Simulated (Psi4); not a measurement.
# CoF3 (SMILES [F][Co]([F])[F]): UMP3/def2-SVP

Aim: the energy change on altering one bond length of CoF3 at UMP3/def2-SVP, from 2 runs. 

The calculation is run with Psi4 1.11.

7 further runs of the same task are left out: 6 that didn't finish, 1 set aside as unsound or not needed.

**1. The system as given**

CoF3: 4 atoms, total charge 0, spin state quintet. As SMILES, `[F][Co]([F])[F]`. Geometry: a GFN2-xTB relaxation, a rough one for these elements and not checked as a minimum.

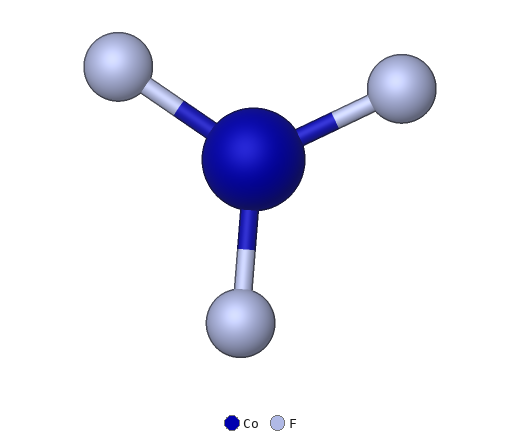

Viewed from a chosen angle; cobalt blue, fluorine light blue.

**2. The energy at UMP3/def2-SVP**

Contents of calc.inp:

```
memory 1600 MB

molecule m {
  0 5
  Co     0.000380    -0.000530    -0.000070
  F      1.728810    -0.026860     0.013090
  F     -0.840310     1.510340    -0.017190
  F     -0.888880    -1.482950     0.004170
  symmetry c1
}

set basis def2-SVP
set reference uhf
set puream true
set e_convergence 1e-09
set d_convergence 1e-08
set scf_type pk
set num_frozen_docc 8
set maxiter 200

E = energy("mp3")
```

Launch:

```bash
$ psi4 calc.inp calc.out -n 1
```

calc.out:

```text
[...]
  Running in c1 symmetry.
[...]
  Nuclear repulsion =  266.083739037114640
[...]
  Multiplicity = 5
[...]
  Nalpha       = 29
  Nbeta        = 25
[...]
    Number of basis functions: 73
[...]
   @UHF iter   1: -1674.64414462709306    1.71288e+00   4.28005e-02 DIIS/ADIIS
[...]
   @UHF iter  17: -1679.32063979357326   -1.36424e-12   8.58994e-09 DIIS
[...]
   @S^2 Observed:                6.014767570E+00
[...]
    Orbital Energies [Eh]
    ---------------------
    Alpha Occupied:
       1A   -283.406275     2A    -35.292973     3A    -30.564459
       4A    -30.564405     5A    -30.533610     6A    -26.282102
       7A    -26.282084     8A    -26.281901     9A     -5.010326
      10A     -3.546786    11A     -3.546660    12A     -3.481382
      13A     -1.555815    14A     -1.549723    15A     -1.549574
      16A     -1.085220    17A     -1.085216    18A     -1.062664
      19A     -1.062598    20A     -0.999591    21A     -0.705248
      22A     -0.680035    23A     -0.680014    24A     -0.667622
      25A     -0.647646    26A     -0.645569    27A     -0.645435
      28A     -0.631010    29A     -0.630962
    Alpha Virtual:
[...]
  @UHF Final Energy: -1679.32063979357326
   => Energetics <=
    Nuclear Repulsion Energy =            266.0837390371146398
    One-Electron Energy =               -2856.4315728780056816
    Two-Electron Energy =                 911.0271940473174936
    Total Energy =                      -1679.3206397935732639
  UHF NO Occupations:
  HONO-2 :   27  A 1.0000000
  HONO-1 :   28  A 1.0000000
[...]
 Multipole Moments:
 ------------------------------------------------------------------------------------
     Multipole            Electronic (a.u.)      Nuclear  (a.u.)        Total (a.u.)
 ------------------------------------------------------------------------------------
 L = 1.  Multiply by 2.5417464519 to convert [e a0] to [Debye]
 Dipole X            :          0.0023642           -0.0004322            0.0019320
 Dipole Y            :         -0.0033615            0.0006028           -0.0027587
 Dipole Z            :         -0.0004000            0.0000796           -0.0003204
 Magnitude           :                                                    0.0033832
[...]
	DF-SCS-MP2 Total Energy (a.u.)     : -1680.11281506058754
	DF-SOS-MP2 Total Energy (a.u.)     : -1680.08468417482231
	DF-SCS(N)-MP2 Total Energy (a.u.)  : -1679.77949043449144
[...]
	DF-MP2 Total Energy (a.u.)         : -1680.16907683211866
[...]
	DF-MP3 Total Energy (a.u.)         : -1680.15683390073514
[...]
```

Run time: 2.7 s. Hardware: 1 thread of Intel Xeon 6975P-C (Granite Rapids), shared host; peak memory 0.26 GiB.

**3. The distorted shape at the same level**

Contents of cof3.json:

```json
{
 "schema_name": "qcschema_input",
 "schema_version": 1,
 "molecule": {
  "schema_name": "qcschema_molecule",
  "schema_version": 2,
  "symbols": ["Co", "F", "F", "F"],
  "geometry": [0.4772938, -0.85749535, 0.00957335, 3.74355312, -0.90725184, 0.03444215, -1.58795576, 2.85412896, -0.03248439, -1.20316406, -3.65886316, 0.01758579],
  "molecular_charge": 0,
  "molecular_multiplicity": 5,
  "fix_symmetry": "c1"
 },
 "driver": "energy",
 "model": {
  "method": "mp3",
  "basis": "def2-SVP"
 },
 "keywords": {
  "reference": "uhf",
  "puream": true,
  "e_convergence": 1e-09,
  "d_convergence": 1e-08,
  "scf_type": "pk",
  "num_frozen_docc": 8,
  "maxiter": 200
 }
}
```

Launch:

```bash
$ psi4 --qcschema cof3.json -n 1 --memory 1600MB
```

stdout:

```text
[...]
                   'protocols': {'error_correction': {'default_policy': True, 'policies': None},
                                 'native_files': 'none',
[...]
  Running in c1 symmetry.
[...]
  Nuclear repulsion =  245.116940381774555
[...]
  Multiplicity = 5
[...]
  Nalpha       = 29
  Nbeta        = 25
[...]
    Number of basis functions: 73
[...]
   @UHF iter   1: -1673.53846430911108    2.38778e+00   4.41992e-02 DIIS/ADIIS
[...]
   @UHF iter  25: -1679.25031989514900   -4.77485e-12   8.30776e-09 DIIS
[...]
   @S^2 Observed:                6.023943892E+00
[...]
    Orbital Energies [Eh]
    ---------------------
    Alpha Occupied:
       1A   -283.459091     2A    -35.342176     3A    -30.621696
       4A    -30.605131     5A    -30.584638     6A    -26.313124
       7A    -26.313102     8A    -26.198150     9A     -5.054209
      10A     -3.606684    11A     -3.568772    12A     -3.529728
      13A     -1.583324    14A     -1.579102    15A     -1.422404
      16A     -1.125273    17A     -1.122587    18A     -1.114476
      19A     -1.095770    20A     -1.041061    21A     -0.724273
      22A     -0.694610    23A     -0.688839    24A     -0.683622
      25A     -0.674412    26A     -0.667991    27A     -0.559025
      28A     -0.550127    29A     -0.549714
    Alpha Virtual:
[...]
  @UHF Final Energy: -1679.25031989514900
   => Energetics <=
    Nuclear Repulsion Energy =            245.1169403817745547
    One-Electron Energy =               -2813.7663202202274988
    Two-Electron Energy =                 889.3990599433039961
    Total Energy =                      -1679.2503198951490049
  UHF NO Occupations:
  HONO-2 :   27  A 1.0000000
  HONO-1 :   28  A 1.0000000
[...]
 Multipole Moments:
 ------------------------------------------------------------------------------------
     Multipole            Electronic (a.u.)      Nuclear  (a.u.)        Total (a.u.)
 ------------------------------------------------------------------------------------
 L = 1.  Multiply by 2.5417464519 to convert [e a0] to [Debye]
 Dipole X            :          0.5147625           -0.0721348            0.4426277
 Dipole Y            :         -0.9242596            0.1294655           -0.7947942
 Dipole Z            :          0.0100431           -0.0013806            0.0086625
 Magnitude           :                                                    0.9097759
[...]
	DF-SCS-MP2 Total Energy (a.u.)     : -1680.04729919969986
	DF-SOS-MP2 Total Energy (a.u.)     : -1680.01951360151565
	DF-SCS(N)-MP2 Total Energy (a.u.)  : -1679.70943883583936
[...]
	DF-MP2 Total Energy (a.u.)         : -1680.10287039606806
[...]
	DF-MP3 Total Energy (a.u.)         : -1680.08834801787930
[...]
```

The result, in JSON:

```text
{
 "driver": "energy",
 "model": {
  "method": "mp3",
  "basis": "def2-SVP"
 },
 "success": true,
 "return_result": -1680.0883480178793,
 "properties": {
  "calcinfo_nbasis": 73,
  "calcinfo_nmo": 73,
  "calcinfo_nalpha": 29,
  "calcinfo_nbeta": 25,
  "calcinfo_natom": 4,
  "nuclear_repulsion_energy": 245.11694038177455,
  "return_energy": -1680.0883480178793,
  "scf_one_electron_energy": -2813.7663202202275,
  "scf_two_electron_energy": 889.399059943304,
  "scf_dipole_moment": [0.4426277178705347, -0.7947941728113561, 0.008662458012015678],
  "scf_total_energy": -1679.250319895149,
  "scf_iterations": 25,
  "mp2_same_spin_correlation_energy": -0.26086303448318937,
  "mp2_opposite_spin_correlation_energy": -0.5916874664358485,
  "mp2_singles_energy": 0.0,
  "mp2_doubles_energy": -0.8525505009190378,
  "mp2_correlation_energy": -0.852550500919051,
  "mp2_total_energy": -1680.102870396068
 }
}
```

It took 2.9 s on 1 thread of Intel Xeon 6975P-C (Granite Rapids), shared host; peak memory 0.26 GiB.

**4. Results**

At UMP3/def2-SVP, 8 core orbitals frozen:

```
                                                                   quantity           value
                                                  first shape: total energy  -1680.15683 Eh
    first shape: HOMO energy (Hartree–Fock orbitals) (highest over α and β)       -16.46 eV
     first shape: LUMO energy (Hartree–Fock orbitals) (lowest over α and β)         0.84 eV
                   first shape: correlation energy (8 core orbitals frozen)      -836.2 mEh
                             first shape: ⟨S²⟩ of the reference determinant           6.015
                                              distorted shape: total energy  -1680.08835 Eh
distorted shape: HOMO energy (Hartree–Fock orbitals) (highest over α and β)       -13.72 eV
 distorted shape: LUMO energy (Hartree–Fock orbitals) (lowest over α and β)        -1.21 eV
               distorted shape: correlation energy (8 core orbitals frozen)      -838.0 mEh
                         distorted shape: ⟨S²⟩ of the reference determinant           6.024
         energy change with the Co1–F3 bond stretched from 1.729 to 2.248 Å        1.864 eV
```

In words: With the Co1–F3 bond stretched from 1.729 to 2.248 Å the energy rises by 1.86 eV (43 kcal/mol). The first shape isn't relaxed at this level, so the change isn't measured from a minimum.
